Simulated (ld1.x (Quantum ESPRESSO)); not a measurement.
# A PAW potential for Ho, from input to tests

Do these settings give a usable potential? It is generated, then checked for transferability, scattering, ghosts and hardness.

The numbers are computed with ld1.x (Quantum ESPRESSO) 7.5 (PBE, scalar-relativistic, spin-unpolarised reference atom).

## (1) Settings

Typed settings, in words:

* element: holmium (Ho, Z = 67)
* type: PAW
* frozen core: [Kr] 4d10
* valence charge: 21
* reference configuration: 4f11 5s2 5p6 5d0 6s1.5 6p0 (charge +0.5)
* partial waves: 5s (bound): rcut 2.15, rcutus 2.65 bohr; 6s (bound): rcut 2.15, rcutus 2.65 bohr; 5p (bound): rcut 2.00, rcutus 2.10 bohr; 6p (bound, empty): rcut 2.00, rcutus 2.10 bohr; 5d (bound, empty): rcut 2.35, rcutus 2.80 bohr; 5d channel at 0.95 Ry: rcut 2.35, rcutus 2.80 bohr; 4f (bound): rcut 0.85, rcutus 1.10 bohr; 4f channel at 0.45 Ry: rcut 0.85, rcutus 1.10 bohr
* local potential: all-electron potential smoothed inside 1.40 bohr (lloc = -1)
* core correction: Bessel-smoothed model core, default radius (core density twice the valence density)
* augmentation charge: PSQ, inside the norm-conserving radii

The nodes and maxima of the atom's own shells, from an earlier all-electron run, set the scale for the radii.

All-electron outer shells of the reference configuration (PBE, scalar-relativistic, ld1.x):

```tsv
shell	level (eV)	outermost node (bohr)	outermost maximum (bohr)
4p	-306.08	0.27	0.51
4d	-162.24	0.25	0.53
5s	-53.50	0.61	1.14
5p	-28.99	0.66	1.29
6s	-6.28	1.54	3.30
4f	-6.24	–	0.53
5d	-3.75	0.75	2.06
6p	-3.20	1.88	4.41
```

## (2) The generation run

Ho.in

```
 &input
   title='Ho', zed=67., rel=1, dft='PBE', iswitch=3,
   config='[Xe] 4f11 5d0 6s1.5 6p0',
   nld=4, rlderiv=3.05, eminld=-6.0, emaxld=5.0, deld=0.02
 /
 &inputp
   pseudotype=3, lpaw=.true., tm=.true., lloc=-1, rcloc=1.40,
   nlcc=.true., new_core_ps=.true.,
   which_augfun='PSQ', rmatch_augfun_nc=.true.,
   file_pseudopw='Ho.UPF', file_wfcaegen='ae.wfc', file_wfcncgen='nc.wfc', file_beta='beta', file_chi='chi', file_wfcusgen='us.wfc'
 /
8
5S  1  0   2.00   0.00  2.15  2.65  0.0
6S  2  0   1.50   0.00  2.15  2.65  0.0
5P  2  1   6.00   0.00  2.00  2.10  0.0
6P  3  1   0.00   0.00  2.00  2.10  0.0
5D  3  2   0.00   0.00  2.35  2.80  0.0
5D  3  2   0.00   0.95  2.35  2.80  0.0
4F  4  3  11.00   0.00  0.85  1.10  0.0
4F  4  3   0.00   0.45  0.85  1.10  0.0
 &test
   configts(1)='4f11 5s2 5p6 5d0 6s1.5 6p0'
 /
```

Started as:

```bash
ld1.x < Ho.in > Ho.out
```

Output in Ho.out (without the banner and most projector matrices):

```text
     Program LD1 v.7.5
     --------------------------- All-electron run ----------------------------

     Ho
     scalar relativistic calculation

     atomic number is 67.00
     dft =PBE   lsd =0 sic =0 latt =0  beta=0.20 tr2=1.0E-14
     Exchange-correlation= PBE
                           (   1   4   3   4   0   0   0)
     mesh =1265 r(mesh) =  99.01857 a.u. xmin = -7.00 dx = 0.01250
     1 Ry =  13.60569312 eV, c = 137.03599908

     n l     nl                  e(Ry)          e(Ha)          e(eV)
     1 0     1S 1( 2.00)     -4079.4734     -2039.7367    -55504.0636
     2 0     2S 1( 2.00)      -682.5389      -341.2695     -9286.4149
     2 1     2P 1( 6.00)      -604.6404      -302.3202     -8226.5522
     3 0     3S 1( 2.00)      -152.6164       -76.3082     -2076.4524
     3 1     3P 1( 6.00)      -128.8164       -64.4082     -1752.6361
     4 0     4S 1( 2.00)       -30.3265       -15.1632      -412.6130
     4 1     4P 1( 6.00)       -22.4963       -11.2482      -306.0782
     3 2     3D 1(10.00)       -98.6412       -49.3206     -1342.0824
     5 0     5S 1( 2.00)        -3.9325        -1.9663       -53.5045
     5 1     5P 1( 6.00)        -2.1308        -1.0654       -28.9911
     4 2     4D 1(10.00)       -11.9247        -5.9624      -162.2441
     4 3     4F 1(11.00)        -0.4586        -0.2293        -6.2398
     5 2     5D 1( 0.00)        -0.2758        -0.1379        -3.7524
     6 0     6S 1( 1.50)        -0.4617        -0.2309        -6.2822
     6 1     6P 1( 0.00)        -0.2355        -0.1177        -3.2038

     final scf error:  2.8E-16 reached in  25 iterations

     Etot =  -25232.519683 Ry,  -12616.259842 Ha, -343305.919527 eV

     Ekin =   27291.895200 Ry,   13645.947600 Ha,  371325.150841 eV
     Encl =  -61825.069715 Ry,  -30912.534858 Ha, -841172.925855 eV
     Eh   =    9841.016867 Ry,    4920.508434 Ha,  133893.855516 eV
     Exc  =    -540.362035 Ry,    -270.181018 Ha,   -7352.000029 eV

     normalization and overlap integrals

     s(1S/1S) =  1.000000  <r> =   0.0207  <r2> =    0.0006  r(max) =   0.0132
     s(2S/2S) =  1.000000  <r> =   0.0881  <r2> =    0.0092  r(max) =   0.0749
     s(2P/2P) =  1.000000  <r> =   0.0781  <r2> =    0.0074  r(max) =   0.0605
     s(3S/3S) =  1.000000  <r> =   0.2298  <r2> =    0.0604  r(max) =   0.2113
     s(3P/3P) =  1.000000  <r> =   0.2289  <r2> =    0.0607  r(max) =   0.2086
     s(4S/4S) =  1.000000  <r> =   0.5188  <r2> =    0.3038  r(max) =   0.4821
     s(4P/4P) =  1.000000  <r> =   0.5501  <r2> =    0.3443  r(max) =   0.5068
     s(3D/3D) =  1.000000  <r> =   0.2079  <r2> =    0.0507  r(max) =   0.1687
     s(5S/5S) =  1.000000  <r> =   1.2768  <r2> =    1.8373  r(max) =   1.1420
     s(5P/5P) =  1.000000  <r> =   1.5200  <r2> =    2.6362  r(max) =   1.2941
     s(4D/4D) =  1.000000  <r> =   0.5965  <r2> =    0.4131  r(max) =   0.5261
     s(4F/4F) =  1.000000  <r> =   0.8531  <r2> =    1.0156  r(max) =   0.5261
     s(5D/5D) =  1.000000  <r> =   3.0746  <r2> =   11.7847  r(max) =   2.0551
     s(6S/6S) =  1.000000  <r> =   3.8508  <r2> =   16.7950  r(max) =   3.3046
     s(6P/6P) =  1.000000  <r> =   5.2156  <r2> =   30.9153  r(max) =   4.4053

     ------------------------ End of All-electron run ------------------------

     --------------------- Generating PAW atomic setup --------------------

      Generating local potential from pseudized AE potential:
      Matching radius rcloc =   1.4000

      Local pseudo, rcloc= 1.412 Estimated cut-off energy=    12.41 Ry

      Computing core charge for nlcc:

       r > 0.71 : true rho core
      Core charge pseudized with two Bessel functions
      Integrated core pseudo-charge :  27.28
      Wfc-us  5S rcutus= 2.639  Estimated cut-off energy=     8.39 Ry
      Wfc-us  6S rcutus= 2.639  Estimated cut-off energy=    17.11 Ry
      Wfc-us  5P rcutus= 2.107  Estimated cut-off energy=    18.73 Ry
      Wfc-us  6P rcutus= 2.107  Estimated cut-off energy=    32.39 Ry
      Wfc-us  5D rcutus= 2.774  Estimated cut-off energy=    14.69 Ry
      Wfc-us  5D rcutus= 2.774  Estimated cut-off energy=    24.44 Ry
      Wfc-us  4F rcutus= 1.100  Estimated cut-off energy=   130.36 Ry
      Wfc-us  4F rcutus= 1.100  Estimated cut-off energy=   139.18 Ry

     Required augmentation: PSQ   radius:    2.800000

     Q pseudized with Bessel functions
     Expected ecutrho=     773.7721 due to l1=  3   l2=  3

     Estimated PAW energy = -829.418219 Ryd

     The PAW screened D coefficients
     2.59130     6.18568     0.00000     0.00000     0.00000     0.00000
     0.00000     0.00000
     6.18568     6.99322     0.00000     0.00000     0.00000     0.00000
     0.00000     0.00000
     0.00000     0.00000     2.33355     0.92679     0.00000     0.00000
     0.00000     0.00000
     0.00000     0.00000     0.92679     0.31516     0.00000     0.00000
     0.00000     0.00000
     0.00000     0.00000     0.00000     0.00000     0.07118     0.20409
     0.00000     0.00000
     0.00000     0.00000     0.00000     0.00000     0.20409     0.25819
     0.00000     0.00000
     0.00000     0.00000     0.00000     0.00000     0.00000     0.00000
    -4.69442    -2.57824
     0.00000     0.00000     0.00000     0.00000     0.00000     0.00000
    -2.57824    -1.40563

     The PAW descreened D coefficients (US)
     6.16666     1.69764     0.00000     0.00000     0.00000     0.00000
     0.00000     0.00000
     1.69764    -1.05820     0.00000     0.00000     0.00000     0.00000
     0.00000     0.00000
     0.00000     0.00000     1.72373    -0.14523     0.00000     0.00000
     0.00000     0.00000
     0.00000     0.00000    -0.14523    -0.26781     0.00000     0.00000
     0.00000     0.00000
     0.00000     0.00000     0.00000     0.00000     1.91272     1.00244
     0.00000     0.00000
     0.00000     0.00000     0.00000     0.00000     1.00244     0.61242
     0.00000     0.00000
     0.00000     0.00000     0.00000     0.00000     0.00000     0.00000
     4.71356     3.16655
     0.00000     0.00000     0.00000     0.00000     0.00000     0.00000
     3.16655     2.10125

     ------------------- End of pseudopotential generation -------------------

     [... the all-electron block is printed once more ...]


     Computing logarithmic derivative in   3.04675
     Computing logarithmic derivative in   3.04675
     Computing the partial wave expansion
     R is outside the sphere for l=    0 j= 0.00
     R is outside the sphere for l=    0 j= 0.00
     R is outside the sphere for l=    1 j= 0.00
     R is outside the sphere for l=    1 j= 0.00
     R is outside the sphere for l=    2 j= 0.00
     R is outside the sphere for l=    2 j= 0.00
     R is outside the sphere for l=    3 j= 0.00
     R is outside the sphere for l=    3 j= 0.00

     ---------------------- Testing the pseudopotential ----------------------

     Ho
     scalar relativistic calculation

     atomic number is 67.00   valence charge is 21.00
     dft = SLA  PW   PBX  PBC   lsd =0 sic =0 latt =0  beta=0.20 tr2=1.0E-14
     mesh =1265 r(mesh) =  99.01857 xmin = -7.00 dx = 0.01250

     n l     nl             e AE (Ry)        e PS (Ry)    De AE-PS (Ry)
     4 3     4F   1(11.00)       -0.45861       -0.45868        0.00007
     1 0     5S   1( 2.00)       -3.93251       -3.93251        0.00000
     2 1     5P   1( 6.00)       -2.13081       -2.13080       -0.00001
     3 2     5D   1( 0.00)       -0.27580       -0.27580        0.00000
     2 0     6S   1( 1.50)       -0.46174       -0.46175        0.00001
     3 1     6P   1( 0.00)       -0.23547       -0.23548        0.00001

     eps = 5.3E-15  iter = 11

     Etot =  -25232.519683 Ry,  -12616.259842 Ha, -343305.919527 eV
     Etotps =  -829.418222 Ry,    -414.709111 Ha,  -11284.809798 eV

     Ekin =     636.297998 Ry,     318.148999 Ha,    8657.275292 eV
     Encl =   -1247.024054 Ry,    -623.512027 Ha,  -16966.626597 eV
     Ehrt =     321.669436 Ry,     160.834718 Ha,    4376.535637 eV
     Ecxc =    -540.361602 Ry,    -270.180801 Ha,   -7351.994129 eV
     (Ecc =    -110.291064 Ry,     -55.145532 Ha,   -1500.586367 eV)

     ---------------------- End of pseudopotential test ----------------------
```

It took 3.5 s on 1 thread of Intel Xeon Platinum 8488C, shared host. (Generation and the later configuration tests together.)

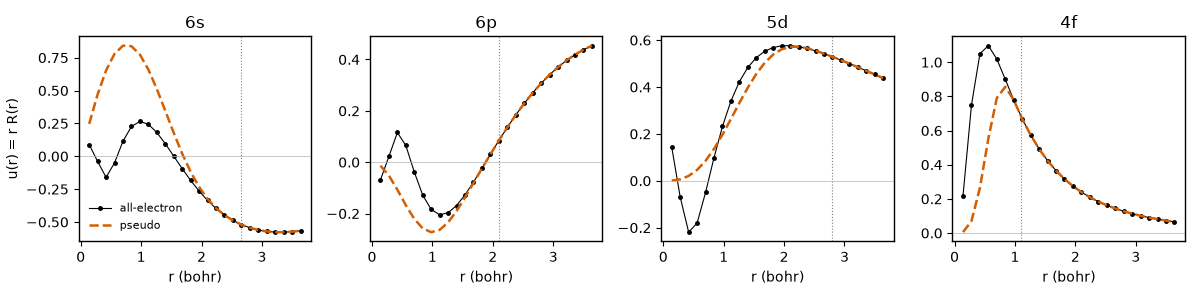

Bound waves of the atom and their pseudo partners (6s, 6p, 5d, 4f), with the matching radii dotted. The curves join 26 sampled radii, too few to resolve the innermost nodes.

## (3) Configuration tests

Ho.test.in

```
 &input
   title='Ho', zed=67., rel=1, dft='PBE', iswitch=2,
   config='[Xe] 4f11 5d0 6s1.5 6p0'
 /
 &test
   file_pseudo='Ho.UPF', nconf=8,
   configts(1)='4f11 5s2 5p6 5d0 6s1.5 6p0',
   configts(2)='4f11 5s2 5p6 5d0 6s2 6p0',
   configts(3)='4f11 5s2 5p6 5d0 6s1 6p0',
   configts(4)='4f11 5s2 5p6 5d0 6s0 6p0',
   configts(5)='4f11 5s2 5p6 5d0 6s0 6p1',
   configts(6)='4f11 5s2 5p6 5d1 6s0 6p0',
   configts(7)='4f12 5s2 5p6 5d0 6s0 6p0',
   configts(8)='4f9 5s2 5p6 5d0 6s0 6p0'
 /
```

Started as:

```bash
ld1.x < Ho.test.in > Ho.test.out
```

Ho.test.out, the pseudopotential blocks, each with the warnings that came before it:

```text
     ---------------------- Testing the pseudopotential ----------------------

     Ho
     scalar relativistic calculation

     atomic number is 67.00   valence charge is 21.00
     dft =SLA  PW   PBX  PBC   lsd =0 sic =0 latt =0  beta=0.20 tr2=1.0E-14
     mesh =1265 r(mesh) =  99.01857 xmin = -7.00 dx = 0.01250

     n l     nl             e AE (Ry)        e PS (Ry)    De AE-PS (Ry)
     4 3     4F   1(11.00)       -0.45861       -0.45868        0.00007
     1 0     5S   1( 2.00)       -3.93251       -3.93251        0.00000
     2 1     5P   1( 6.00)       -2.13081       -2.13080       -0.00001
     3 2     5D   1( 0.00)       -0.27580       -0.27580        0.00000
     2 0     6S   1( 1.50)       -0.46174       -0.46175        0.00001
     3 1     6P   1( 0.00)       -0.23547       -0.23548        0.00001

     eps = 5.2E-15  iter = 11

     Etot =  -25232.519683 Ry,  -12616.259841 Ha, -343305.919526 eV
     Etotps =  -829.418222 Ry,    -414.709111 Ha,  -11284.809798 eV

     Ekin =     636.297998 Ry,     318.148999 Ha,    8657.275292 eV
     Encl =   -1247.024054 Ry,    -623.512027 Ha,  -16966.626597 eV
     Ehrt =     321.669436 Ry,     160.834718 Ha,    4376.535637 eV
     Ecxc =    -540.361602 Ry,    -270.180801 Ha,   -7351.994129 eV
     (Ecc =    -110.291064 Ry,     -55.145532 Ha,   -1500.586367 eV)

     ---------------------- End of pseudopotential test ----------------------

     ---------------------- Testing the pseudopotential ----------------------

     Ho
     [...]
     n l     nl             e AE (Ry)        e PS (Ry)    De AE-PS (Ry)
     4 3     4F   1(11.00)       -0.23094       -0.23254        0.00160
     1 0     5S   1( 2.00)       -3.70252       -3.70730        0.00478
     2 1     5P   1( 6.00)       -1.90109       -1.90648        0.00539  !
     3 2     5D   1( 0.00)       -0.07655       -0.07866        0.00210
     2 0     6S   1( 2.00)       -0.27842       -0.27931        0.00089
     3 1     6P   1( 0.00)       -0.08425       -0.08485        0.00060

     eps = 3.0E-15  iter = 15

     Etot =  -25232.704068 Ry,  -12616.352034 Ha, -343308.428208 eV
     Etotps =  -829.602924 Ry,    -414.801462 Ha,  -11287.322796 eV
     dEtot_ae =      -0.184385 Ry
     dEtot_ps =      -0.184702 Ry,   Delta E=       0.000317 Ry

     [...]
     ---------------------- End of pseudopotential test ----------------------

     ---------------------- Testing the pseudopotential ----------------------

     Ho
     [...]
     n l     nl             e AE (Ry)        e PS (Ry)    De AE-PS (Ry)
     4 3     4F   1(11.00)       -0.70925       -0.70658       -0.00268
     1 0     5S   1( 2.00)       -4.18590       -4.17975       -0.00615  !
     2 1     5P   1( 6.00)       -2.38334       -2.37672       -0.00662  !
     3 2     5D   1( 0.00)       -0.49731       -0.49378       -0.00353
     2 0     6S   1( 1.00)       -0.65789       -0.65659       -0.00129
     3 1     6P   1( 0.00)       -0.40079       -0.39938       -0.00140

     eps = 7.3E-15  iter = 17

     Etot =  -25232.240386 Ry,  -12616.120193 Ha, -343302.119494 eV
     Etotps =  -829.139122 Ry,    -414.569561 Ha,  -11281.012452 eV
     dEtot_ae =       0.279297 Ry
     dEtot_ps =       0.279100 Ry,   Delta E=       0.000198 Ry

     [...]
     ---------------------- End of pseudopotential test ----------------------

     Warning: n=2, l=0 expected 1 nodes, found 2
     ---------------------- Testing the pseudopotential ----------------------

     Ho
     [...]
     n l     nl             e AE (Ry)        e PS (Ry)    De AE-PS (Ry)
     4 3     4F   1(11.00)       -1.26996       -1.26979       -0.00018
     1 0     5S   1( 2.00)       -4.75287       -4.75329        0.00042
     2 1     5P   1( 6.00)       -2.94598       -2.94631        0.00033
     3 2     5D   1( 0.00)       -0.99377       -0.99389        0.00012
     2 0     6S   1( 0.00)       -1.08035       -1.09873        0.01838  !
     3 1     6P   1( 0.00)       -0.75086       -0.75093        0.00007

     eps = 2.5E-15  iter = 15

     Etot =  -25231.372311 Ry,  -12615.686156 Ha, -343290.308738 eV
     Etotps =  -828.270365 Ry,    -414.135183 Ha,  -11269.192412 eV
     dEtot_ae =       1.147372 Ry
     dEtot_ps =       1.147857 Ry,   Delta E=      -0.000485 Ry

     [...]
     ---------------------- End of pseudopotential test ----------------------

     ---------------------- Testing the pseudopotential ----------------------

     Ho
     [...]
     n l     nl             e AE (Ry)        e PS (Ry)    De AE-PS (Ry)
     4 3     4F   1(11.00)       -0.81097       -0.81176        0.00079
     1 0     5S   1( 2.00)       -4.29118       -4.29173        0.00056
     2 1     5P   1( 6.00)       -2.48652       -2.48694        0.00042
     3 2     5D   1( 0.00)       -0.57460       -0.57446       -0.00014
     2 0     6S   1( 0.00)       -0.71654       -0.71750        0.00096
     3 1     6P   1( 1.00)       -0.45480       -0.45481        0.00001

     eps = 4.1E-15  iter = 14

     Etot =  -25231.980809 Ry,  -12615.990404 Ha, -343298.587770 eV
     Etotps =  -828.879133 Ry,    -414.439567 Ha,  -11277.475126 eV
     dEtot_ae =       0.538874 Ry
     dEtot_ps =       0.539088 Ry,   Delta E=      -0.000214 Ry

     [...]
     ---------------------- End of pseudopotential test ----------------------

     ---------------------- Testing the pseudopotential ----------------------

     Ho
     [...]
     n l     nl             e AE (Ry)        e PS (Ry)    De AE-PS (Ry)
     4 3     4F   1(11.00)       -0.59376       -0.59929        0.00554  !
     1 0     5S   1( 2.00)       -4.06229       -4.06273        0.00044
     2 1     5P   1( 6.00)       -2.26723       -2.26691       -0.00032
     3 2     5D   1( 1.00)       -0.42413       -0.42404       -0.00009
     2 0     6S   1( 0.00)       -0.60687       -0.60973        0.00285
     3 1     6P   1( 0.00)       -0.36622       -0.36599       -0.00023

     eps = 2.0E-15  iter = 17

     Etot =  -25232.068348 Ry,  -12616.034174 Ha, -343299.778803 eV
     Etotps =  -828.966688 Ry,    -414.483344 Ha,  -11278.666369 eV
     dEtot_ae =       0.451335 Ry
     dEtot_ps =       0.451534 Ry,   Delta E=      -0.000199 Ry

     [...]
     ---------------------- End of pseudopotential test ----------------------
```

2 tests gave no usable energy difference (4f12 5s2 5p6 5d0 6s0 6p0; 4f9 5s2 5p6 5d0 6s0 6p0); the test run stopped with "negative rho".

The tests as a table, with energies relative to 4f11 5s2 5p6 5d0 6s1.5 6p0. A star marks tests that logged a warning.

| valence configuration | charge | ΔE all-electron (eV) | error AE − PS (meV) |
| --- | --- | --- | --- |
| 4f11 5s2 5p6 5d0 6s2 6p0 | 0 | -2.509 | +4.3 |
| 4f11 5s2 5p6 5d0 6s1 6p0 | +1 | 3.800 | +2.7 |
| 4f11 5s2 5p6 5d0 6s0 6p0 * | +2 | 15.611 | -6.6 |
| 4f11 5s2 5p6 5d0 6s0 6p1 | +1 | 7.332 | -2.9 |
| 4f11 5s2 5p6 5d1 6s0 6p0 | +1 | 6.141 | -2.7 |

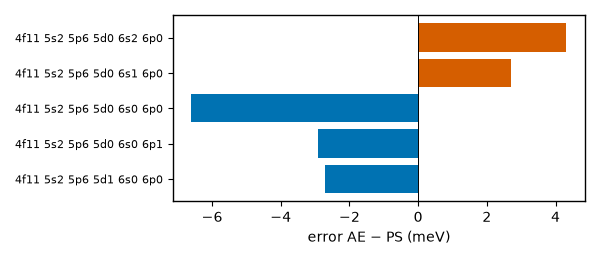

Error of the potential in each test configuration.

## (4) Logarithmic derivatives

Taken from the files of the generation run. The phase is arctan(r·u′/u) with u = r·R, unwrapped, with energies in Ry. A pole is an energy at which the radial function vanishes at the test radius. The pseudo phase is shifted by a multiple of π to meet the all-electron one at the reference energy. Levels narrower than the energy grid can be missing from the poles. Left out: s, where the overlap operator is not positive , so their phases aren't trusted. The last column is the largest difference on the grid between −1 and +1 Ry.

| channel | radius (bohr) | reference (Ry) | poles AE | poles PS | window around the reference with phases within 0.05 rad (Ry) | largest difference near zero (rad) |
| --- | --- | --- | --- | --- | --- | --- |
| p | 3.05 | -0.24 | -2.03, 3.01 | -2.03, 3.01 | the whole range | 0.000 |
| d | 3.05 | -0.28 | 0.40 | 0.40, 4.27 | below 2.2 | 0.000 |
| f | 3.05 | -0.46 | -0.44, 3.08 | -0.44, 3.08 | the whole range | 0.000 |

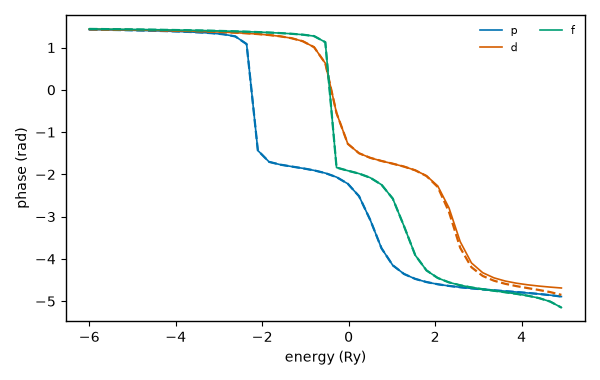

Phases by channel: all-electron solid, pseudo dashed.

## (5) Cutoff and ghost test in a Bessel basis

This step uses the generator's waves and projectors in a separate script. Basis: spherical Bessel functions vanishing at 20 bohr, q² up to the cutoff; potential fixed at the reference.

No cutoffs are read. The overlap operator is not positive in s (lowest eigenvalue -0.093), so the test is not defined there. The ghost test is not conclusive.

## (6) Outcome

```
                                                quantity                                                                                   value
                                                 cutoffs                                                                          not determined
                                            bound ghosts                                                                          not determined
                            largest test error (AE − PS)  -6.6 meV, for 4f11 5s2 5p6 5d0 6s0 6p0 (this test logged a warning) (2 tests unsolved)
largest phase difference near zero energy, channels read                                                                               0.000 rad
         lowest eigenvalue of the overlap (Bessel basis)                                                                              -0.093 (s)
               density cutoff estimated by the generator                                                                                  774 Ry
```

In words: The overlap operator is not positive definite in s, so a plane-wave run would break down once the basis is large enough. The worst unpolarised test, 4f11 5s2 5p6 5d0 6s0 6p0, is off by 6.6 meV on 15.6 eV; by total energies transferability rates as good where solved. The test run broke off, so later configurations gave nothing; the verdict rests on few tests. No cutoffs are read. Ghosts could not be judged. Near zero energy the phases of the channels with partial waves that could be evaluated agree within 0.001 rad. All of this concerns the isolated atom, not yet a solid.
